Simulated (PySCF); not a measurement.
**GaF: density, localisation and related maps**

```xyz
2

Ga    0.0000    0.0000   -0.3926
F     0.0000    0.0000    1.4244
```

The calculation used PySCF, PBE0/pcseg-1, non-relativistic, at a bond length of 1.817 Å.

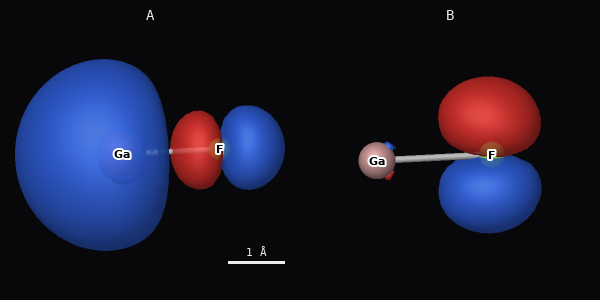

Figure 1. Two frontier orbitals, each drawn at the value that holds 80 % of its norm (blue and red are the two phases), in no order; of a degenerate pair one member is drawn.

Label each orbital by symmetry, say whether it is occupied, and order them by energy.

Orbital B: π, occupied, −10.30 eV; mainly on F (95 %).
Orbital A: σ, occupied, −7.88 eV; mainly on Ga (80 %).

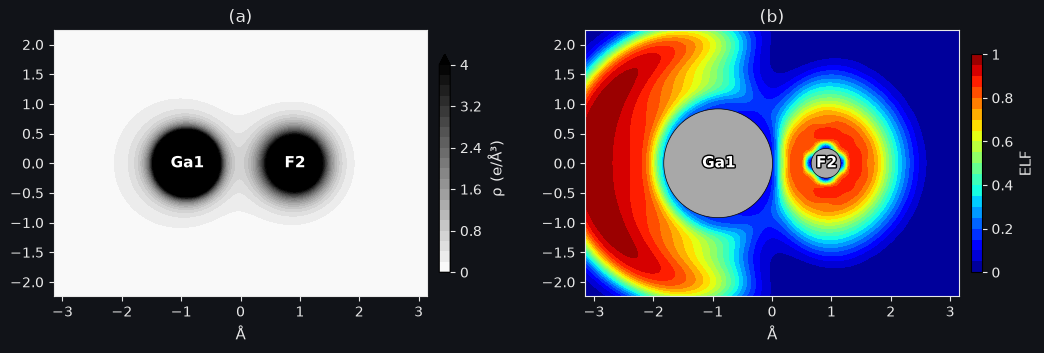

Figure 2. (a) total electron density; (b) electron localisation function on a plane that holds the molecular axis. Grey discs cover the atomic cores in the ELF map.

What does the map show?

- The plane passes through Ga and F nuclei.
- Ga–F (1.82 Å): the density is about 0.72 e/Å³ at the midpoint; the ELF peaks at about 0.85 in the valence shell of F, 0.5 Å from its nucleus, and is about 0.15 at the midpoint.
- The ELF also peaks beside F2, away from the bonds: lone-pair regions.

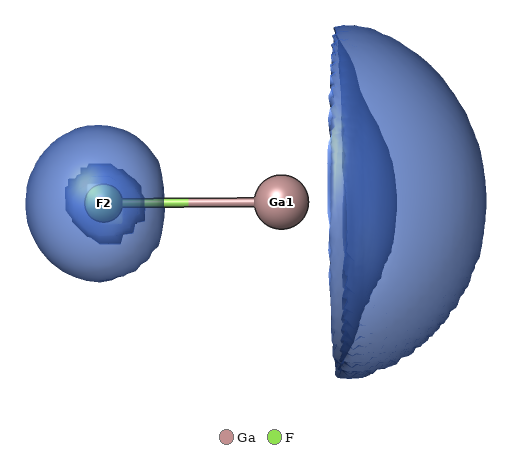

Figure 3. Isosurface of the ELF at 0.75 (blue), seen from one side. Core shells and regions of very low density are left out.

Where are the electrons localised?

The ELF exceeds this value in one lobe on Ga, pointing away from the bonds (lone pairs) and one region wrapped around F (its valence shell).
